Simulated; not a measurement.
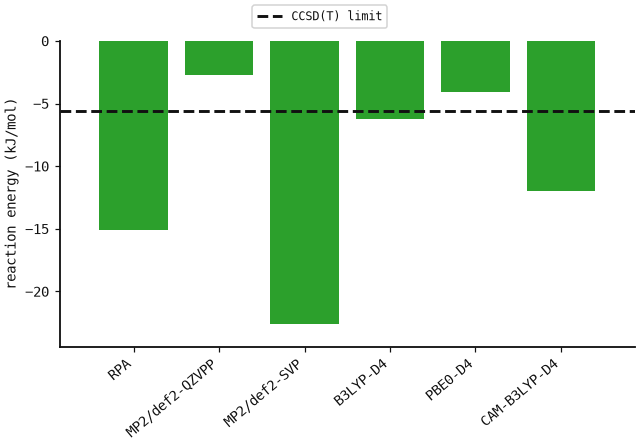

Electronic reaction energy of CH₅FSSi (FCS[SiH3]) + C₂H₅FO (CC(O)F) → C₃H₆F₂O (CC(F)OCF) + SiH₄S ([SiH3]S) (SMILES in brackets) at several levels (functionals in def2-TZVPP unless a basis is named), isolated molecules at PBE0-D4 triple-zeta geometries, minima by their frequencies, no zero-point or thermal terms. The line is frozen-core CCSD(T) at the basis limit (MP2 extrapolated from triple and quadruple zeta, plus CCSD(T) less MP2 in a smaller set). RPA holds a correlation term that converges slowly with the basis, so part of the distance to the limit is basis error. The distance of MP2/def2-QZVPP and MP2/def2-SVP to the limit includes basis error. The limit lies 6.1 kJ/mol from CCSD(T)/def2-TZVPP, so the line itself is uncertain by a part of that.

**What range do the values span, the line included?**

From −22.6 kJ/mol (MP2/def2-SVP) to −2.7 kJ/mol (MP2/def2-QZVPP).

**Give the values.**

```csv
level,kJ/mol,less CCSD(T) limit
RPA,−15.1,−9.5
MP2/def2-QZVPP,−2.7,2.9
MP2/def2-SVP,−22.6,−17.0
B3LYP-D4,−6.3,−0.7
PBE0-D4,−4.1,1.5
CAM-B3LYP-D4,−12.0,−6.4
CCSD(T) limit,−5.6,0.0
```

Known limits of this run: one conformer of each flexible molecule.
